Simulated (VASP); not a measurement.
# FeGe2 with PBEsol + U: from relaxation to properties, part 2 of 13

What structure does FeGe2 take at this level, and what are its properties? The start is a computed cell from the Materials Project.

VASP 6.6.1, plane waves and PAW; the level of theory is named at each step.

Still holding for the runs below: The k-mesh is coarse for a metal. A U on the itinerant d states of such a compound is hard to justify; it moves the bands at the Fermi level and favours large moments.

So far. Step 2 (Magnetic order: ferromagnetic): The run ends ferromagnetic with a largest moment of 2.88 μB, and the mesh shows no gap.

## (3) Magnetic order: antiferromagnetic within the cell

This step: PBEsol, DFT+U (Fe d 5 eV), spin-polarised from an antiferromagnetic start; plane waves and PAW (Fe, Ge_d) (VASP 6.6.1).

Next, a pattern with opposite moments.

Contents of INCAR:

```
SYSTEM = FeGe2
PREC = Accurate
ENCUT = 410
EDIFF = 1E-06
NELM = 100
ISMEAR = 0
SIGMA = 0.05
LREAL = .FALSE.
ALGO = Normal
GGA = PS
NBANDS = 47
ISPIN = 2
MAGMOM = 3 -3 0 0 0 0
LDAU = .TRUE.
LDAUTYPE = 2
LDAUL = 2 -1
LDAUU = 5 0
LDAUJ = 0 0
LDAUPRINT = 1
LASPH = .TRUE.
LMAXMIX = 4
LORBIT = 11
LWAVE = .FALSE.
LCHARG = .FALSE.
KPAR = 8
ISIF = 2
```

Contents of POSCAR:

```
FeGe2
1.0
   -2.9595565636      2.9595565636      2.4514030100
    2.9595565636     -2.9595565636      2.4514030100
    2.9595565636      2.9595565636     -2.4514030100
Fe Ge
2 4
Direct
    0.7500000000      0.7500000000      0.0000000000
    0.2500000000      0.2500000000      0.0000000000
    0.1548926100      0.6548926100      0.8097852200
    0.3451073900      0.1548926100      0.5000000000
    0.6548926100      0.8451073900      0.5000000000
    0.8451073900      0.3451073900      0.1902147800
```

Contents of KPOINTS:

```
Automatic mesh
0
Gamma
6 6 6
0 0 0
```

Potentials, in the order of the species: Fe and Ge_d (PBE family, release 64).

The run is started by

```sh
$ mpirun -np 8 vasp_std
```

Output:

```text
[banner, memory and clock lines left out]
running    8 mpi-ranks, on    1 nodes
 distrk:  each k-point on    1 cores,    8 groups
 distr:  one band on    1 cores,    1 groups

 POSCAR found type information on POSCAR FeGe
 POSCAR found :  2 types and       6 ions
 [... a notice as in an earlier step ...]

 [... a notice as in an earlier step ...]

 LDA part: xc-table for (Slater+PW92), standard interpolation
 POSCAR, INCAR and KPOINTS ok, starting setup
 FFT: planning ... GRIDC
 FFT: planning ... GRID_SOFT
 FFT: planning ... GRID
 WAVECAR not read
 entering main loop
       N       E                     dE             d eps       ncg     rms          rms(c)
DAV:   1     0.676865948825E+03    0.67687E+03   -0.27318E+04  6740   0.373E+03
DAV:   2     0.101303011030E+03   -0.57556E+03   -0.54931E+03  5640   0.832E+02
DAV:   3    -0.235487625943E+02   -0.12485E+03   -0.12129E+03  5829   0.226E+02
DAV:   4    -0.317331045625E+02   -0.81843E+01   -0.80885E+01  6503   0.681E+01
DAV:   5    -0.319127455857E+02   -0.17964E+00   -0.17948E+00  6375   0.116E+01    0.209E+01
DAV:   6    -0.357026265762E+02   -0.37899E+01   -0.52224E+01  6369   0.751E+01    0.345E+01
DAV:   7    -0.292111092641E+02    0.64915E+01   -0.35064E+01  6146   0.589E+01    0.696E+00
DAV:   8    -0.294571635655E+02   -0.24605E+00   -0.23155E+00  7146   0.760E+00    0.471E+00
DAV:   9    -0.294684687918E+02   -0.11305E-01   -0.41238E-01  7589   0.517E+00    0.158E+00
DAV:  10    -0.294990406155E+02   -0.30572E-01   -0.14915E-01  7148   0.223E+00    0.759E-01
DAV:  11    -0.295363317929E+02   -0.37291E-01   -0.11648E-01  6770   0.157E+00    0.441E-01
DAV:  12    -0.295489222273E+02   -0.12590E-01   -0.25671E-02  6938   0.640E-01    0.375E-01
DAV:  13    -0.295592891599E+02   -0.10367E-01   -0.27395E-02  7514   0.665E-01    0.305E-01
DAV:  14    -0.295672149036E+02   -0.79257E-02   -0.21359E-02  8117   0.549E-01    0.270E-01
DAV:  15    -0.295771154005E+02   -0.99005E-02   -0.38952E-02  7748   0.713E-01    0.287E-01
DAV:  16    -0.295803358921E+02   -0.32205E-02   -0.58069E-03  7303   0.330E-01    0.281E-01
DAV:  17    -0.295850386769E+02   -0.47028E-02   -0.11451E-02  7807   0.458E-01    0.264E-01
DAV:  18    -0.295953728553E+02   -0.10334E-01   -0.27746E-01  7722   0.223E+00    0.224E-01
DAV:  19    -0.295966697250E+02   -0.12969E-02   -0.47507E-02  7568   0.126E+00    0.108E-01
DAV:  20    -0.295956706293E+02    0.99910E-03   -0.73248E-03  7261   0.421E-01    0.177E-01
DAV:  21    -0.295973763269E+02   -0.17057E-02   -0.54675E-03  7429   0.372E-01    0.118E-01
DAV:  22    -0.295983664381E+02   -0.99011E-03   -0.11353E-02  7730   0.477E-01    0.285E-02
DAV:  23    -0.295984303214E+02   -0.63883E-04   -0.19149E-03  7299   0.193E-01    0.268E-02
DAV:  24    -0.295983926187E+02    0.37703E-04   -0.37367E-04  6406   0.863E-02    0.299E-02
DAV:  25    -0.295984128686E+02   -0.20250E-04   -0.34952E-05  5252   0.384E-02    0.255E-02
DAV:  26    -0.295984432504E+02   -0.30382E-04   -0.64234E-05  5967   0.384E-02    0.173E-02
DAV:  27    -0.295984769082E+02   -0.33658E-04   -0.19217E-04  6146   0.564E-02    0.103E-02
DAV:  28    -0.295984791756E+02   -0.22674E-05   -0.13098E-05  5521   0.188E-02    0.764E-03
DAV:  29    -0.295984840556E+02   -0.48799E-05   -0.17146E-05  5638   0.180E-02    0.468E-03
DAV:  30    -0.295984866499E+02   -0.25944E-05   -0.18293E-05  5684   0.188E-02    0.168E-03
DAV:  31    -0.295984867830E+02   -0.13301E-06   -0.23050E-06  3921   0.673E-03
   1 F= -.29598487E+02 E0= -.29597500E+02  d E =-.197350E-02  mag=    -0.0000
```

Run time: 44 s. Hardware: 8 MPI ranks of Intel Xeon 6975P-C (Granite Rapids), shared host; peak memory 2.5 GiB.

OUTCAR, selected parts (step 3):

```text
 Found     30 irreducible k-points:

   k-points           NKPTS =     30   k-points in BZ     NKDIM =     30   number of bands    NBANDS=     47

   NELECT =      72.0000    total number of electrons

atom =   1  type =  1  l = 2

 onsite density matrix

spin component  1

  0.9150  0.0000 -0.0000  0.0000  0.0000
  0.0000  0.9313  0.0000  0.0000 -0.0000
 -0.0000  0.0000  0.8924 -0.0000 -0.0000
  0.0000  0.0000 -0.0000  0.9313  0.0000
  0.0000 -0.0000 -0.0000  0.0000  0.8869

spin component  2

  0.2975  0.0000 -0.0000  0.0000 -0.0000
  0.0000  0.1297  0.0000  0.0000 -0.0000
 -0.0000  0.0000  0.6466 -0.0000 -0.0000
  0.0000  0.0000 -0.0000  0.1297 -0.0000
 -0.0000 -0.0000 -0.0000 -0.0000  0.7013

 occupancies and eigenvectors

  o =  0.1297  v =  0.0000  0.0000  0.0000  0.0000  0.0000  0.0000  0.2498 -0.0000 -0.9683  0.0000      0.0000  0.0000  0.0000  0.0000  0.0000  0.0000  0.0000  0.0000  0.0000  0.0000
  o =  0.1297  v =  0.0000  0.0000  0.0000  0.0000  0.0000  0.0000  0.9683 -0.0000  0.2498  0.0000      0.0000  0.0000  0.0000  0.0000  0.0000  0.0000  0.0000  0.0000  0.0000  0.0000
  o =  0.2975  v =  0.0000  0.0000  0.0000  0.0000  0.0000  1.0000  0.0000  0.0000  0.0000  0.0000      0.0000  0.0000  0.0000  0.0000  0.0000  0.0000  0.0000  0.0000  0.0000  0.0000
  o =  0.6466  v =  0.0000  0.0000  0.0000  0.0000  0.0000  0.0000 -0.0000 -1.0000  0.0000 -0.0000      0.0000  0.0000  0.0000  0.0000  0.0000  0.0000  0.0000  0.0000  0.0000  0.0000
  o =  0.7013  v =  0.0000  0.0000  0.0000  0.0000  0.0000  0.0000 -0.0000 -0.0000  0.0000  1.0000      0.0000  0.0000  0.0000  0.0000  0.0000  0.0000  0.0000  0.0000  0.0000  0.0000
  o =  0.8869  v =  0.0000  0.0000  0.0000 -0.0000 -1.0000  0.0000  0.0000  0.0000  0.0000  0.0000      0.0000  0.0000  0.0000  0.0000  0.0000  0.0000  0.0000  0.0000  0.0000  0.0000
  o =  0.8924  v =  0.0000  0.0000 -1.0000 -0.0000 -0.0000  0.0000  0.0000  0.0000  0.0000  0.0000      0.0000  0.0000  0.0000  0.0000  0.0000  0.0000  0.0000  0.0000  0.0000  0.0000
  o =  0.9150  v =  1.0000  0.0000  0.0000  0.0000  0.0000  0.0000  0.0000  0.0000  0.0000  0.0000      0.0000  0.0000  0.0000  0.0000  0.0000  0.0000  0.0000  0.0000  0.0000  0.0000
  o =  0.9313  v =  0.0000 -0.8754 -0.0000 -0.4835 -0.0000  0.0000  0.0000  0.0000  0.0000  0.0000      0.0000  0.0000  0.0000  0.0000  0.0000  0.0000  0.0000  0.0000  0.0000  0.0000
  o =  0.9313  v =  0.0000  0.4835  0.0000 -0.8754  0.0000  0.0000  0.0000  0.0000  0.0000  0.0000      0.0000  0.0000  0.0000  0.0000  0.0000  0.0000  0.0000  0.0000  0.0000  0.0000

atom =   2  type =  1  l = 2

 onsite density matrix

spin component  1

  0.2975  0.0000 -0.0000  0.0000 -0.0000
  0.0000  0.1297  0.0000  0.0000  0.0000
 -0.0000  0.0000  0.6466 -0.0000  0.0000
  0.0000  0.0000 -0.0000  0.1297  0.0000
 -0.0000  0.0000  0.0000  0.0000  0.7013

spin component  2

  0.9150 -0.0000 -0.0000  0.0000 -0.0000
 -0.0000  0.9313  0.0000  0.0000 -0.0000
 -0.0000  0.0000  0.8924 -0.0000  0.0000
  0.0000  0.0000 -0.0000  0.9313  0.0000
 -0.0000 -0.0000  0.0000  0.0000  0.8869

 occupancies and eigenvectors

  o =  0.1297  v =  0.0000 -0.3196  0.0000 -0.9475  0.0000  0.0000  0.0000  0.0000  0.0000  0.0000      0.0000  0.0000  0.0000  0.0000  0.0000  0.0000  0.0000  0.0000  0.0000  0.0000
  o =  0.1297  v =  0.0000  0.9475 -0.0000 -0.3196  0.0000  0.0000  0.0000  0.0000  0.0000  0.0000      0.0000  0.0000  0.0000  0.0000  0.0000  0.0000  0.0000  0.0000  0.0000  0.0000
  o =  0.2975  v =  1.0000  0.0000  0.0000  0.0000  0.0000  0.0000  0.0000  0.0000  0.0000  0.0000      0.0000  0.0000  0.0000  0.0000  0.0000  0.0000  0.0000  0.0000  0.0000  0.0000
  o =  0.6466  v =  0.0000 -0.0000 -1.0000  0.0000 -0.0000  0.0000  0.0000  0.0000  0.0000  0.0000      0.0000  0.0000  0.0000  0.0000  0.0000  0.0000  0.0000  0.0000  0.0000  0.0000
  o =  0.7013  v =  0.0000 -0.0000 -0.0000  0.0000  1.0000  0.0000  0.0000  0.0000  0.0000  0.0000      0.0000  0.0000  0.0000  0.0000  0.0000  0.0000  0.0000  0.0000  0.0000  0.0000
  o =  0.8869  v =  0.0000  0.0000  0.0000  0.0000  0.0000  0.0000 -0.0000  0.0000  0.0000 -1.0000      0.0000  0.0000  0.0000  0.0000  0.0000  0.0000  0.0000  0.0000  0.0000  0.0000
  o =  0.8924  v =  0.0000  0.0000  0.0000  0.0000  0.0000  0.0000 -0.0000  1.0000 -0.0000  0.0000      0.0000  0.0000  0.0000  0.0000  0.0000  0.0000  0.0000  0.0000  0.0000  0.0000
  o =  0.9150  v =  0.0000  0.0000  0.0000  0.0000  0.0000  1.0000  0.0000  0.0000  0.0000  0.0000      0.0000  0.0000  0.0000  0.0000  0.0000  0.0000  0.0000  0.0000  0.0000  0.0000
  o =  0.9313  v =  0.0000  0.0000  0.0000  0.0000  0.0000  0.0000  0.9997  0.0000 -0.0254 -0.0000      0.0000  0.0000  0.0000  0.0000  0.0000  0.0000  0.0000  0.0000  0.0000  0.0000
  o =  0.9313  v =  0.0000  0.0000  0.0000  0.0000  0.0000  0.0000  0.0254  0.0000  0.9997  0.0000      0.0000  0.0000  0.0000  0.0000  0.0000  0.0000  0.0000  0.0000  0.0000  0.0000

 E-fermi :   7.8393

 spin component 1
 k-point     1 :       0.0000    0.0000    0.0000
  band No.  band energies     occupation
    ...
     34       5.4728      1.00000
     35       5.8492      1.00000
     36       5.8492      1.00000
     37       5.9153      1.00000
     38       6.6831      1.00000
     39       8.0006      0.00000
     40      10.2406      0.00000
     41      10.9685      0.00000
     42      10.9686      0.00000
     43      12.1431      0.00000
    ...

 k-point     2 :       0.1667   -0.0000    0.0000
  band No.  band energies     occupation
    ...
     34       5.7491      1.00000
     35       5.9409      1.00000
     36       6.6486      1.00000
     37       7.1528      1.00000
     38       7.5729      1.00000
     39       8.9247      0.00000
     40      10.2012      0.00000
     41      10.5643      0.00000
     42      11.2265      0.00000
     43      11.8677      0.00000
    ...

 k-point     3 :       0.3333   -0.0000    0.0000
  band No.  band energies     occupation
    ...
     32       5.4598      1.00000
     33       5.9173      1.00000
     34       6.5656      1.00000
     35       6.7465      1.00000
     36       7.2671      1.00000
     37       8.2608      0.00000
     38       9.1273      0.00000
     39       9.9646      0.00000
     40      10.3107      0.00000
     41      10.8037      0.00000
    ...

 k-point     4 :       0.5000   -0.0000    0.0000
  band No.  band energies     occupation
    ...
     32       5.2345      1.00000
     33       6.1931      1.00000
     34       7.1782      1.00000
     35       7.2635      1.00000
     36       7.3351      1.00000
     37       9.2295      0.00000
     38       9.6791      0.00000
     39      10.0774      0.00000
     40      10.4367      0.00000
     41      11.1414      0.00000
    ...

  Total        4.5383197      4.5383197      2.2514307      0.0000000     -0.0000000      0.0000000
  in kB       84.6598839     84.6598839     41.9992149      0.0000000     -0.0000000      0.0000000
  external PRESSURE =      70.4396609 kB  Pullay stress =       0.0000000 kB

 POSITION                                       TOTAL-FORCE (eV/Angst)
 -----------------------------------------------------------------------------------
      0.00000      0.00000      3.67710        -0.000000     -0.000000     -0.000000
      0.00000      0.00000      1.22570        -0.000000     -0.000000     -0.000000
      3.87638      0.91683     -0.00000         0.117946      0.117946     -0.000000
      0.91683      2.04273      0.00000         0.117946     -0.117946     -0.000000
      2.04273      0.91683      2.45140        -0.117946      0.117946     -0.000000
     -0.91683      2.04273      2.45140        -0.117946     -0.117946      0.000000
 -----------------------------------------------------------------------------------
    total drift:                               -0.000000     -0.000000      0.000000

  FREE ENERGIE OF THE ION-ELECTRON SYSTEM (eV)
  ---------------------------------------------------
  free  energy   TOTEN  =       -29.5984867830 eV

  energy  without entropy=      -29.5965132877  energy(sigma->0) =      -29.59750004

 total charge
# of ion       s       p       d       tot
------------------------------------------
    1        0.433   0.551   6.429   7.413
    2        0.433   0.551   6.429   7.413
    3        1.189   1.109  10.060  12.359
    4        1.189   1.109  10.060  12.359
    5        1.189   1.109  10.060  12.359
    6        1.189   1.109  10.060  12.359
--------------------------------------------------
tot          5.623   5.539  53.101  64.263

 magnetization (x)
# of ion       s       p       d       tot
------------------------------------------
    1        0.034   0.017   2.649   2.700
    2       -0.034  -0.017  -2.649  -2.700
    3        0.000   0.000   0.000   0.000
    4        0.000   0.000   0.000   0.000
    5        0.000   0.000   0.000   0.000
    6        0.000   0.000   0.000   0.000
--------------------------------------------------
tot          0.000   0.000   0.000   0.000

[... 8 parts as in an earlier step ...]

[... 4 further parts left out ...]
```

At this level the cell is under a pressure of 7.0 GPa, so at these settings it is away from equilibrium.

This step gave:

- SCF cycles: 31
- bands: 47
- free energy (TOTEN): -29.60 eV
- energy at zero smearing: -29.60 eV
- Fermi energy: 7.839 eV
- pressure: 7.044 GPa

Spin moment in the PAW sphere by atom:

```csv
atom,spin moment in the PAW sphere (μB)
Fe1,2.70
Fe2,-2.70
Ge3,0.00
Ge4,0.00
Ge5,0.00
Ge6,0.00
```

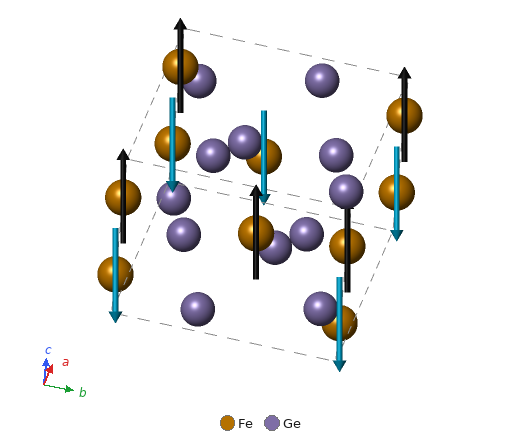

Spin moment in the PAW sphere as arrows, the longest 2.7 μB. Up and down stand for the sign. Arrows give size and sign along the axis of quantisation, drawn up and down the page. The two directions have two colours. Some periodic images of atoms are drawn too.

Force by atom:

```csv
atom,x (eV/Å),y (eV/Å),z (eV/Å),size
Fe1,0.000,0.000,0.000,0.000
Fe2,0.000,0.000,0.000,0.000
Ge3,0.118,0.118,0.000,0.167
Ge4,0.118,-0.118,0.000,0.167
Ge5,-0.118,0.118,0.000,0.167
Ge6,-0.118,-0.118,0.000,0.167
```

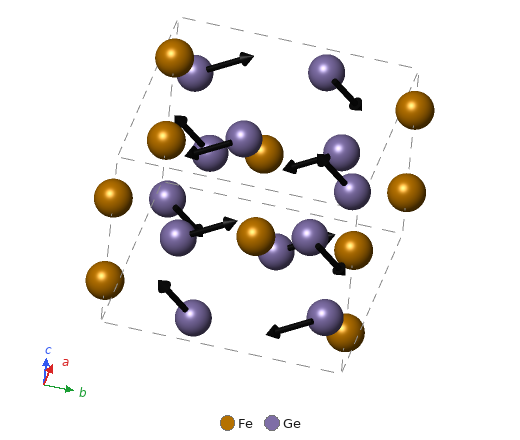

Force as arrows, the longest 0.167 eV/Å. Some periodic images of atoms are drawn too.

The energy lies +52.0 meV an atom from the first pattern. The run ends antiferromagnetic with a largest moment of 2.70 μB, and the mesh shows no gap.

[end of part 2 of 13]

[Lines on the potential files, build, host, timing and source positions are cut from VASP's logs without a mark.]

[Logs are printed without paths, hosts, clocks, repeated set-up lines and the standing remarks that a program may print on its own settings, such as how far it seeks lower states.]

[Hosts, paths, dates, database ids (printed as entryN), source tags and the programs' standing remarks are cut or masked in the printed files.]

[A measured line is paired with the nearest computed mode of its activity, which favours agreement.]

[In band tables of VASP the shares of atoms and orbitals are scaled to a sum of 1 inside the atoms' spheres.]
